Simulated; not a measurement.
## Molecular dynamics of Si$_{2}$NH$_{7}$O$_{3}$ (part 1 of 6)

The run: molecular dynamics of Si$_{2}$NH$_{7}$O$_{3}$. Method and program: RKS B3LYP-D4/STO-3G.

It belongs to a series of runs on one base structure; here: dynamics from the start. Figures and captions count atoms from 1; the log counts them from 0 in places.

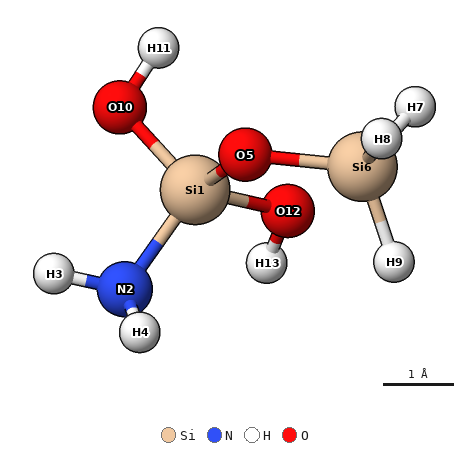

Fig. 1: The structure as given in the input (ball-and-stick view, seen at a tilt; atoms are numbered from 1 in the order of the input).

**The input**
```yaml
crystal:
  periodic: [false, false, false]
  atoms:
    - { symbol: Si, position_ang: [-0.056154, -0.155953, 0.2383] }
    - { symbol: "N", position_ang: [-0.195494, -0.000378, 1.974916] }
    - { symbol: H, position_ang: [-0.538963, 0.939765, 2.275069] }
    - { symbol: H, position_ang: [0.693846, -0.165452, 2.498054] }
    - { symbol: O, position_ang: [1.483404, 0.047004, -0.395153] }
    - { symbol: Si, position_ang: [2.305313, -1.296504, -1.029694] }
    - { symbol: H, position_ang: [1.688024, -1.813829, -2.235343] }
    - { symbol: H, position_ang: [3.626388, -0.814261, -1.366648] }
    - { symbol: H, position_ang: [2.44549, -2.377893, -0.073821] }
    - { symbol: O, position_ang: [-1.0961, 1.058736, -0.334604] }
    - { symbol: H, position_ang: [-1.041286, 1.000997, -1.35275] }
    - { symbol: O, position_ang: [-0.468833, -1.734303, -0.242892] }
    - { symbol: H, position_ang: [-1.087735, -2.086627, 0.486267] }
basis:
  gaussian: { orbitals: STO-3G }
hamiltonian:
  xc: b3lyp
  dispersion: d4
md:
  timestep: 0.5
  n_steps: 500
  ensemble: nvt_langevin
  temperature: 700.0
  initial_velocities: maxwell_boltzmann
  seed: 855690
  friction: 0.02
```

Hardware: 1 thread of Arm Neoverse V2, 24 GiB of memory available, shared host.

Launched with:
```bash
dft run input.yaml --threads 1 --pin off --max-ram 2048MiB --backend cpu --events-out ev --progress --plain --runs-dir out
```

**Log**
```
Engine: dft, aarch64-unknown-linux-gnu
Functional definition: B3LYP
  parameter a0 = 0.2
  parameter ax = 0.72
  parameter ac = 0.81
  exchange = (1 - a0 - ax)*slater_x + ax*b88_x + a0*exact_x
  correlation = (1 - ac)*vwn_rpa_c + ac*lyp_c
633 factors; integrals over basis functions are off by at most 9.3e-6 eV
mean field evaluation 1: about -23208.5835 eV, gradient 4.1e1 eV
mean field evaluation 2: about -23209.1264 eV, gradient 4.1e1 eV
mean field evaluation 4: about -23214.1764 eV, gradient 1.6e0 eV
mean field evaluation 8: about -23214.1578 eV, gradient 8.3e-2 eV
mean field -23214.15786792 eV, -853.1045665248 hartree, gradient 1.4e-5 eV, S^2 0.000000; 0 other end points of the search recorded, 0 dependent functions left out
the calculation of the forces begins
reference -23214.15808955 eV, -853.1045746695 hartree; 33, 33 occupied and 12, 12 virtual orbitals, 633 factors
md step     0: t =     0.00 fs  T =   646.2 K  F+E_penalty+E_count = -23214.66240382 eV  E_kin = 1.085784 eV  (23 SCF iters)
these checks for a lower state are left out or cut short: starts, cluster_reference, orbital_swaps, neighbouring_geometries, increment
633 factors; integrals over basis functions are off by at most 8.8e-6 eV
mean field evaluation 16: about -23214.1525 eV, gradient 1.1e0 eV
mean field -23214.13278603 eV, -853.1036447821 hartree, gradient 1.3e-5 eV, S^2 0.000000; 0 other end points of the search recorded, 0 dependent functions left out
the calculation of the forces begins
reference -23214.13300794 eV, -853.1036529372 hartree; 33, 33 occupied and 12, 12 virtual orbitals, 633 factors
md step     1: t =     0.50 fs  T =   645.5 K  F+E_penalty+E_count = -23214.63717385 eV  E_kin = 1.084673 eV  (26 SCF iters, 3 dispersion substeps)
[... from here on the SCF iterations and repeated set-up lines of each step are left out, up to the last step ...]
md step     2: t =     1.00 fs  T =   597.0 K  F+E_penalty+E_count = -23214.57143829 eV  E_kin = 1.003227 eV  (27 SCF iters, 3 dispersion substeps)
md step     3: t =     1.50 fs  T =   526.3 K  F+E_penalty+E_count = -23214.49174329 eV  E_kin = 0.884351 eV  (27 SCF iters, 3 dispersion substeps)
md step     4: t =     2.00 fs  T =   467.0 K  F+E_penalty+E_count = -23214.42937247 eV  E_kin = 0.784813 eV  (27 SCF iters, 3 dispersion substeps)
md step     5: t =     2.50 fs  T =   460.2 K  F+E_penalty+E_count = -23214.39173064 eV  E_kin = 0.773294 eV  (26 SCF iters, 3 dispersion substeps)
md step     6: t =     3.00 fs  T =   469.9 K  F+E_penalty+E_count = -23214.37019571 eV  E_kin = 0.789538 eV  (26 SCF iters, 3 dispersion substeps)
md step     7: t =     3.50 fs  T =   486.3 K  F+E_penalty+E_count = -23214.35915366 eV  E_kin = 0.817205 eV  (27 SCF iters, 3 dispersion substeps)
md step     8: t =     4.00 fs  T =   453.3 K  F+E_penalty+E_count = -23214.33615834 eV  E_kin = 0.761694 eV  (26 SCF iters, 3 dispersion substeps)
md step     9: t =     4.50 fs  T =   435.0 K  F+E_penalty+E_count = -23214.28544899 eV  E_kin = 0.730945 eV  (26 SCF iters, 3 dispersion substeps)
md step    10: t =     5.00 fs  T =   367.8 K  F+E_penalty+E_count = -23214.20968400 eV  E_kin = 0.618027 eV  (26 SCF iters, 3 dispersion substeps)
md step    11: t =     5.50 fs  T =   321.5 K  F+E_penalty+E_count = -23214.12626738 eV  E_kin = 0.540275 eV  (26 SCF iters, 3 dispersion substeps)
md step    12: t =     6.00 fs  T =   287.6 K  F+E_penalty+E_count = -23214.05913915 eV  E_kin = 0.483286 eV  (26 SCF iters, 3 dispersion substeps)
md step    13: t =     6.50 fs  T =   281.4 K  F+E_penalty+E_count = -23214.02435581 eV  E_kin = 0.472902 eV  (26 SCF iters, 3 dispersion substeps)
md step    14: t =     7.00 fs  T =   284.4 K  F+E_penalty+E_count = -23214.02081778 eV  E_kin = 0.477929 eV  (27 SCF iters, 3 dispersion substeps)
md step    15: t =     7.50 fs  T =   340.7 K  F+E_penalty+E_count = -23214.04205638 eV  E_kin = 0.572540 eV  (26 SCF iters, 3 dispersion substeps)
md step    16: t =     8.00 fs  T =   376.8 K  F+E_penalty+E_count = -23214.06934304 eV  E_kin = 0.633235 eV  (26 SCF iters, 3 dispersion substeps)
md step    17: t =     8.50 fs  T =   411.0 K  F+E_penalty+E_count = -23214.08195695 eV  E_kin = 0.690669 eV  (24 SCF iters, 3 dispersion substeps)
md step    18: t =     9.00 fs  T =   422.9 K  F+E_penalty+E_count = -23214.06880959 eV  E_kin = 0.710700 eV  (26 SCF iters, 3 dispersion substeps)
md step    19: t =     9.50 fs  T =   408.4 K  F+E_penalty+E_count = -23214.04297460 eV  E_kin = 0.686215 eV  (27 SCF iters, 3 dispersion substeps)
md step    20: t =    10.00 fs  T =   410.8 K  F+E_penalty+E_count = -23214.03334650 eV  E_kin = 0.690287 eV  (27 SCF iters, 3 dispersion substeps)
md step    21: t =    10.50 fs  T =   400.0 K  F+E_penalty+E_count = -23214.04808229 eV  E_kin = 0.672138 eV  (26 SCF iters, 3 dispersion substeps)
md step    22: t =    11.00 fs  T =   431.6 K  F+E_penalty+E_count = -23214.08522857 eV  E_kin = 0.725317 eV  (27 SCF iters, 3 dispersion substeps)
md step    23: t =    11.50 fs  T =   473.0 K  F+E_penalty+E_count = -23214.14411944 eV  E_kin = 0.794746 eV  (26 SCF iters, 3 dispersion substeps)
md step    24: t =    12.00 fs  T =   580.0 K  F+E_penalty+E_count = -23214.23097222 eV  E_kin = 0.974628 eV  (27 SCF iters, 3 dispersion substeps)
md step    25: t =    12.50 fs  T =   663.9 K  F+E_penalty+E_count = -23214.31383275 eV  E_kin = 1.115601 eV  (27 SCF iters, 3 dispersion substeps)
md step    26: t =    13.00 fs  T =   700.5 K  F+E_penalty+E_count = -23214.36301539 eV  E_kin = 1.177112 eV  (26 SCF iters, 3 dispersion substeps)
md step    27: t =    13.50 fs  T =   633.3 K  F+E_penalty+E_count = -23214.36700423 eV  E_kin = 1.064126 eV  (27 SCF iters, 3 dispersion substeps)
md step    28: t =    14.00 fs  T =   612.8 K  F+E_penalty+E_count = -23214.33105416 eV  E_kin = 1.029696 eV  (27 SCF iters, 3 dispersion substeps)
md step    29: t =    14.50 fs  T =   607.2 K  F+E_penalty+E_count = -23214.27606841 eV  E_kin = 1.020395 eV  (27 SCF iters, 3 dispersion substeps)
md step    30: t =    15.00 fs  T =   506.9 K  F+E_penalty+E_count = -23214.21854560 eV  E_kin = 0.851788 eV  (27 SCF iters, 3 dispersion substeps)
md step    31: t =    15.50 fs  T =   492.0 K  F+E_penalty+E_count = -23214.16555525 eV  E_kin = 0.826688 eV  (26 SCF iters, 3 dispersion substeps)
md step    32: t =    16.00 fs  T =   457.3 K  F+E_penalty+E_count = -23214.12788319 eV  E_kin = 0.768425 eV  (27 SCF iters, 3 dispersion substeps)
md step    33: t =    16.50 fs  T =   429.9 K  F+E_penalty+E_count = -23214.11486132 eV  E_kin = 0.722372 eV  (28 SCF iters, 3 dispersion substeps)
md step    34: t =    17.00 fs  T =   427.9 K  F+E_penalty+E_count = -23214.11504738 eV  E_kin = 0.718992 eV  (26 SCF iters, 3 dispersion substeps)
md step    35: t =    17.50 fs  T =   422.2 K  F+E_penalty+E_count = -23214.10562740 eV  E_kin = 0.709490 eV  (25 SCF iters, 3 dispersion substeps)
md step    36: t =    18.00 fs  T =   400.0 K  F+E_penalty+E_count = -23214.08341892 eV  E_kin = 0.672177 eV  (27 SCF iters, 3 dispersion substeps)
md step    37: t =    18.50 fs  T =   378.7 K  F+E_penalty+E_count = -23214.05566140 eV  E_kin = 0.636420 eV  (27 SCF iters, 3 dispersion substeps)
md step    38: t =    19.00 fs  T =   342.8 K  F+E_penalty+E_count = -23214.02888351 eV  E_kin = 0.576101 eV  (27 SCF iters, 3 dispersion substeps)
md step    39: t =    19.50 fs  T =   390.7 K  F+E_penalty+E_count = -23214.01103008 eV  E_kin = 0.656573 eV  (26 SCF iters, 3 dispersion substeps)
md step    40: t =    20.00 fs  T =   390.3 K  F+E_penalty+E_count = -23213.98633528 eV  E_kin = 0.655817 eV  (27 SCF iters, 3 dispersion substeps)
md step    41: t =    20.50 fs  T =   353.0 K  F+E_penalty+E_count = -23213.95371031 eV  E_kin = 0.593245 eV  (26 SCF iters, 3 dispersion substeps)
md step    42: t =    21.00 fs  T =   392.1 K  F+E_penalty+E_count = -23213.92919862 eV  E_kin = 0.658820 eV  (27 SCF iters, 3 dispersion substeps)
md step    43: t =    21.50 fs  T =   352.5 K  F+E_penalty+E_count = -23213.92933016 eV  E_kin = 0.592399 eV  (27 SCF iters, 3 dispersion substeps)
md step    44: t =    22.00 fs  T =   328.8 K  F+E_penalty+E_count = -23213.94884149 eV  E_kin = 0.552512 eV  (27 SCF iters, 3 dispersion substeps)
md step    45: t =    22.50 fs  T =   402.7 K  F+E_penalty+E_count = -23213.98428856 eV  E_kin = 0.676725 eV  (27 SCF iters, 3 dispersion substeps)
md step    46: t =    23.00 fs  T =   452.3 K  F+E_penalty+E_count = -23214.02783361 eV  E_kin = 0.760074 eV  (27 SCF iters, 3 dispersion substeps)
md step    47: t =    23.50 fs  T =   474.8 K  F+E_penalty+E_count = -23214.06326925 eV  E_kin = 0.797826 eV  (27 SCF iters, 3 dispersion substeps)
md step    48: t =    24.00 fs  T =   511.4 K  F+E_penalty+E_count = -23214.09486297 eV  E_kin = 0.859427 eV  (26 SCF iters, 3 dispersion substeps)
md step    49: t =    24.50 fs  T =   539.7 K  F+E_penalty+E_count = -23214.12529802 eV  E_kin = 0.906970 eV  (27 SCF iters, 3 dispersion substeps)
md step    50: t =    25.00 fs  T =   593.8 K  F+E_penalty+E_count = -23214.14933309 eV  E_kin = 0.997869 eV  (26 SCF iters, 3 dispersion substeps)
md step    51: t =    25.50 fs  T =   645.6 K  F+E_penalty+E_count = -23214.17037863 eV  E_kin = 1.084900 eV  (26 SCF iters, 3 dispersion substeps)
md step    52: t =    26.00 fs  T =   672.6 K  F+E_penalty+E_count = -23214.19083788 eV  E_kin = 1.130244 eV  (26 SCF iters, 3 dispersion substeps)
md step    53: t =    26.50 fs  T =   675.3 K  F+E_penalty+E_count = -23214.21045169 eV  E_kin = 1.134702 eV  (26 SCF iters, 3 dispersion substeps)
md step    54: t =    27.00 fs  T =   678.1 K  F+E_penalty+E_count = -23214.23049693 eV  E_kin = 1.139482 eV  (25 SCF iters, 3 dispersion substeps)
md step    55: t =    27.50 fs  T =   657.0 K  F+E_penalty+E_count = -23214.24981824 eV  E_kin = 1.104074 eV  (26 SCF iters, 3 dispersion substeps)
md step    56: t =    28.00 fs  T =   643.4 K  F+E_penalty+E_count = -23214.26856818 eV  E_kin = 1.081134 eV  (26 SCF iters, 3 dispersion substeps)
md step    57: t =    28.50 fs  T =   621.5 K  F+E_penalty+E_count = -23214.27716382 eV  E_kin = 1.044333 eV  (26 SCF iters, 3 dispersion substeps)
md step    58: t =    29.00 fs  T =   635.7 K  F+E_penalty+E_count = -23214.26443334 eV  E_kin = 1.068224 eV  (27 SCF iters, 3 dispersion substeps)
md step    59: t =    29.50 fs  T =   591.9 K  F+E_penalty+E_count = -23214.21755503 eV  E_kin = 0.994623 eV  (26 SCF iters, 3 dispersion substeps)
md step    60: t =    30.00 fs  T =   543.6 K  F+E_penalty+E_count = -23214.14183854 eV  E_kin = 0.913459 eV  (26 SCF iters, 3 dispersion substeps)
md step    61: t =    30.50 fs  T =   464.0 K  F+E_penalty+E_count = -23214.05610933 eV  E_kin = 0.779707 eV  (26 SCF iters, 3 dispersion substeps)
md step    62: t =    31.00 fs  T =   396.5 K  F+E_penalty+E_count = -23213.97739591 eV  E_kin = 0.666289 eV  (26 SCF iters, 3 dispersion substeps)
md step    63: t =    31.50 fs  T =   341.5 K  F+E_penalty+E_count = -23213.91386419 eV  E_kin = 0.573831 eV  (26 SCF iters, 3 dispersion substeps)
md step    64: t =    32.00 fs  T =   342.8 K  F+E_penalty+E_count = -23213.88131790 eV  E_kin = 0.576085 eV  (25 SCF iters, 3 dispersion substeps)
md step    65: t =    32.50 fs  T =   363.4 K  F+E_penalty+E_count = -23213.88028166 eV  E_kin = 0.610672 eV  (26 SCF iters, 3 dispersion substeps)
md step    66: t =    33.00 fs  T =   396.5 K  F+E_penalty+E_count = -23213.88970195 eV  E_kin = 0.666324 eV  (26 SCF iters, 3 dispersion substeps)
md step    67: t =    33.50 fs  T =   400.2 K  F+E_penalty+E_count = -23213.89551246 eV  E_kin = 0.672478 eV  (26 SCF iters, 3 dispersion substeps)
md step    68: t =    34.00 fs  T =   404.9 K  F+E_penalty+E_count = -23213.89431318 eV  E_kin = 0.680330 eV  (26 SCF iters, 3 dispersion substeps)
md step    69: t =    34.50 fs  T =   392.3 K  F+E_penalty+E_count = -23213.88329090 eV  E_kin = 0.659255 eV  (26 SCF iters, 3 dispersion substeps)
md step    70: t =    35.00 fs  T =   397.1 K  F+E_penalty+E_count = -23213.86402395 eV  E_kin = 0.667282 eV  (26 SCF iters, 3 dispersion substeps)
md step    71: t =    35.50 fs  T =   389.5 K  F+E_penalty+E_count = -23213.84297987 eV  E_kin = 0.654464 eV  (26 SCF iters, 3 dispersion substeps)
md step    72: t =    36.00 fs  T =   343.8 K  F+E_penalty+E_count = -23213.83320669 eV  E_kin = 0.577717 eV  (26 SCF iters, 3 dispersion substeps)
md step    73: t =    36.50 fs  T =   326.3 K  F+E_penalty+E_count = -23213.84411619 eV  E_kin = 0.548327 eV  (26 SCF iters, 3 dispersion substeps)
md step    74: t =    37.00 fs  T =   378.8 K  F+E_penalty+E_count = -23213.86965532 eV  E_kin = 0.636484 eV  (24 SCF iters, 3 dispersion substeps)
md step    75: t =    37.50 fs  T =   421.3 K  F+E_penalty+E_count = -23213.90139858 eV  E_kin = 0.707960 eV  (26 SCF iters, 3 dispersion substeps)
md step    76: t =    38.00 fs  T =   503.2 K  F+E_penalty+E_count = -23213.94000601 eV  E_kin = 0.845611 eV  (26 SCF iters, 3 dispersion substeps)
md step    77: t =    38.50 fs  T =   574.5 K  F+E_penalty+E_count = -23213.98292044 eV  E_kin = 0.965348 eV  (26 SCF iters, 3 dispersion substeps)
md step    78: t =    39.00 fs  T =   637.1 K  F+E_penalty+E_count = -23214.03538941 eV  E_kin = 1.070624 eV  (26 SCF iters, 3 dispersion substeps)
md step    79: t =    39.50 fs  T =   698.1 K  F+E_penalty+E_count = -23214.08205397 eV  E_kin = 1.172998 eV  (26 SCF iters, 3 dispersion substeps)
md step    80: t =    40.00 fs  T =   766.0 K  F+E_penalty+E_count = -23214.11017468 eV  E_kin = 1.287098 eV  (27 SCF iters, 3 dispersion substeps)
md step    81: t =    40.50 fs  T =   757.2 K  F+E_penalty+E_count = -23214.12572379 eV  E_kin = 1.272361 eV  (26 SCF iters, 3 dispersion substeps)
md step    82: t =    41.00 fs  T =   812.4 K  F+E_penalty+E_count = -23214.13626492 eV  E_kin = 1.365136 eV  (27 SCF iters, 3 dispersion substeps)
md step    83: t =    41.50 fs  T =   837.4 K  F+E_penalty+E_count = -23214.14607787 eV  E_kin = 1.407079 eV  (26 SCF iters, 3 dispersion substeps)
md step    84: t =    42.00 fs  T =   853.5 K  F+E_penalty+E_count = -23214.14435066 eV  E_kin = 1.434209 eV  (27 SCF iters, 3 dispersion substeps)
md step    85: t =    42.50 fs  T =   812.8 K  F+E_penalty+E_count = -23214.12632721 eV  E_kin = 1.365739 eV  (26 SCF iters, 3 dispersion substeps)
md step    86: t =    43.00 fs  T =   788.2 K  F+E_penalty+E_count = -23214.09229502 eV  E_kin = 1.324479 eV  (27 SCF iters, 3 dispersion substeps)
md step    87: t =    43.50 fs  T =   683.1 K  F+E_penalty+E_count = -23214.04531603 eV  E_kin = 1.147933 eV  (27 SCF iters, 3 dispersion substeps)
md step    88: t =    44.00 fs  T =   676.9 K  F+E_penalty+E_count = -23214.00726387 eV  E_kin = 1.137366 eV  (27 SCF iters, 3 dispersion substeps)
md step    89: t =    44.50 fs  T =   594.6 K  F+E_penalty+E_count = -23213.97585661 eV  E_kin = 0.999230 eV  (28 SCF iters, 3 dispersion substeps)
md step    90: t =    45.00 fs  T =   586.1 K  F+E_penalty+E_count = -23213.94174484 eV  E_kin = 0.984809 eV  (28 SCF iters, 3 dispersion substeps)
md step    91: t =    45.50 fs  T =   565.7 K  F+E_penalty+E_count = -23213.90727724 eV  E_kin = 0.950580 eV  (28 SCF iters, 3 dispersion substeps)
md step    92: t =    46.00 fs  T =   522.9 K  F+E_penalty+E_count = -23213.87970066 eV  E_kin = 0.878622 eV  (25 SCF iters, 3 dispersion substeps)
md step    93: t =    46.50 fs  T =   537.1 K  F+E_penalty+E_count = -23213.85921964 eV  E_kin = 0.902606 eV  (28 SCF iters, 3 dispersion substeps)
md step    94: t =    47.00 fs  T =   543.0 K  F+E_penalty+E_count = -23213.84798116 eV  E_kin = 0.912465 eV  (27 SCF iters, 3 dispersion substeps)
md step    95: t =    47.50 fs  T =   497.4 K  F+E_penalty+E_count = -23213.83553416 eV  E_kin = 0.835759 eV  (27 SCF iters, 3 dispersion substeps)
md step    96: t =    48.00 fs  T =   509.4 K  F+E_penalty+E_count = -23213.80686093 eV  E_kin = 0.855947 eV  (27 SCF iters, 3 dispersion substeps)
md step    97: t =    48.50 fs  T =   475.9 K  F+E_penalty+E_count = -23213.76943257 eV  E_kin = 0.799655 eV  (27 SCF iters, 3 dispersion substeps)
md step    98: t =    49.00 fs  T =   531.3 K  F+E_penalty+E_count = -23213.73458366 eV  E_kin = 0.892813 eV  (27 SCF iters, 3 dispersion substeps)
md step    99: t =    49.50 fs  T =   478.5 K  F+E_penalty+E_count = -23213.70424165 eV  E_kin = 0.804056 eV  (26 SCF iters, 3 dispersion substeps)
md step   100: t =    50.00 fs  T =   390.7 K  F+E_penalty+E_count = -23213.69262015 eV  E_kin = 0.656558 eV  (27 SCF iters, 3 dispersion substeps)
md step   101: t =    50.50 fs  T =   406.3 K  F+E_penalty+E_count = -23213.70168569 eV  E_kin = 0.682810 eV  (27 SCF iters, 3 dispersion substeps)
md step   102: t =    51.00 fs  T =   410.4 K  F+E_penalty+E_count = -23213.72516063 eV  E_kin = 0.689620 eV  (26 SCF iters, 3 dispersion substeps)
md step   103: t =    51.50 fs  T =   454.8 K  F+E_penalty+E_count = -23213.76564261 eV  E_kin = 0.764318 eV  (27 SCF iters, 3 dispersion substeps)
md step   104: t =    52.00 fs  T =   517.4 K  F+E_penalty+E_count = -23213.81599212 eV  E_kin = 0.869417 eV  (26 SCF iters, 3 dispersion substeps)
md step   105: t =    52.50 fs  T =   598.8 K  F+E_penalty+E_count = -23213.86750037 eV  E_kin = 1.006137 eV  (27 SCF iters, 3 dispersion substeps)
md step   106: t =    53.00 fs  T =   619.7 K  F+E_penalty+E_count = -23213.91637527 eV  E_kin = 1.041338 eV  (27 SCF iters, 3 dispersion substeps)
md step   107: t =    53.50 fs  T =   615.7 K  F+E_penalty+E_count = -23213.95264662 eV  E_kin = 1.034542 eV  (27 SCF iters, 3 dispersion substeps)
md step   108: t =    54.00 fs  T =   652.3 K  F+E_penalty+E_count = -23213.96722983 eV  E_kin = 1.096046 eV  (27 SCF iters, 3 dispersion substeps)
```

Cost: the B3LYP-D4/STO-3G dynamics run behind this (13 atoms in its input) took 29 min of wall time on one thread of Arm Neoverse V2. The machine was shared, and the program was a development build.
